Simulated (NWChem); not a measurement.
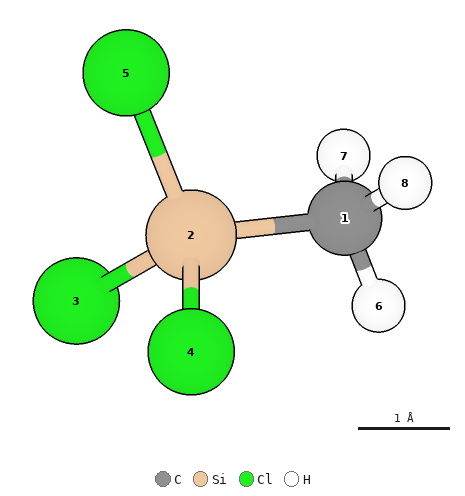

Figure 1. The structure (ball-and-stick view, seen at a tilt; atoms are numbered from 1 in the order of the input). Bond lengths as drawn: Cl–Si 2.04 Å, C–H 1.09 Å and C–Si 1.84 Å.

# Single-point calculation of CH₃Cl₃Si (charge +1)

CH₃Cl₃Si, charge +1, multiplicity 2, computed with PBE0/cc-pVDZ, UKS (NWChem 7.3.0).

The geometry is that of the parent species in another charge or spin state. The geometry comes from this level: PBE0-D4/def2-TZVP.

**Input file**
```python
from ase import Atoms
from ase.calculators.nwchem import NWChem

system = Atoms(['C', 'Si', 'Cl', 'Cl', 'Cl', 'H', 'H', 'H'], positions=[
    [-0.728900, -0.279600, 0.686100],
    [0.568900, 0.197900, -0.528700],
    [2.360400, -0.640000, -0.033600],
    [0.065900, -0.429500, -2.402200],
    [0.801200, 2.223000, -0.573800],
    [-0.844500, -1.365200, 0.700800],
    [-0.448300, 0.061100, 1.684800],
    [-1.682600, 0.175200, 0.410800],
])

calc = NWChem(
    label='ch3cl3si',
    theory='dft',
    memory='2200 mb',
    basis='cc-pVDZ',
    basispar='spherical bse',
    charge=1,
    dft={'xc': 'pbe0', 'mult': '2', 'grid': 'fine', 'convergence': 'energy 1e-08', 'iterations': '100', 'mulliken': None},
    task='energy',
)
system.calc = calc

print(f"energy = {system.get_potential_energy():.6f} eV")
```

**File ch3cl3si.nwi**
```
title "ch3cl3si"

permanent_dir ch3cl3si

scratch_dir ch3cl3si

start ch3cl3si

geometry units angstrom nocenter noautosym noautoz
  C  -7.2889999999999999e-01 -2.7960000000000002e-01 6.8610000000000004e-01
  Si 5.6889999999999996e-01 1.9789999999999999e-01 -5.2869999999999995e-01
  Cl 2.3603999999999998e+00 -6.4000000000000001e-01 -3.3599999999999998e-02
  Cl 6.5900000000000000e-02 -4.2949999999999999e-01 -2.4022000000000001e+00
  Cl 8.0120000000000002e-01 2.2229999999999999e+00 -5.7379999999999998e-01
  H  -8.4450000000000003e-01 -1.3652000000000000e+00 7.0079999999999998e-01
  H  -4.4829999999999998e-01 6.1100000000000002e-02 1.6848000000000001e+00
  H  -1.6826000000000001e+00 1.7519999999999999e-01 4.1080000000000000e-01
end

charge 1

memory 2200 mb

basis spherical bse noprint
   * library cc-pVDZ
end

dft
  xc pbe0
  mult 2
  grid fine
  convergence energy 1e-08
  iterations 100
  mulliken
end

task dft energy
```

Run as:
```bash
export ASE_NWCHEM_COMMAND="nwchem PREFIX.nwi > PREFIX.nwo"
python run.py
```

**What the program printed**
```
energy = -46508.345765 eV
```

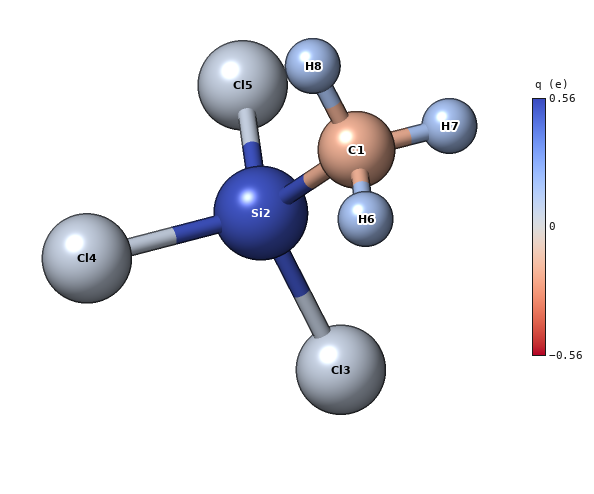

Figure 2. Mulliken charges, as the colour of each atom (ball-and-stick view, seen at a tilt; atoms are numbered from 1 in the order of the input). By element: C −0.19, Si +0.53, Cl +0.06 and H +0.17 e.

**Results in brief**

```tsv
quantity	value
outcome	converged
total energy	−1709.150196 hartree
basis functions	101
⟨S²⟩	0.755
hardware	1 thread of Intel Xeon @ 2.50GHz (Skylake/Cascade Lake), 16 GiB of memory available, shared host
wall time	3.6 min
peak memory	0.12 GiB
```
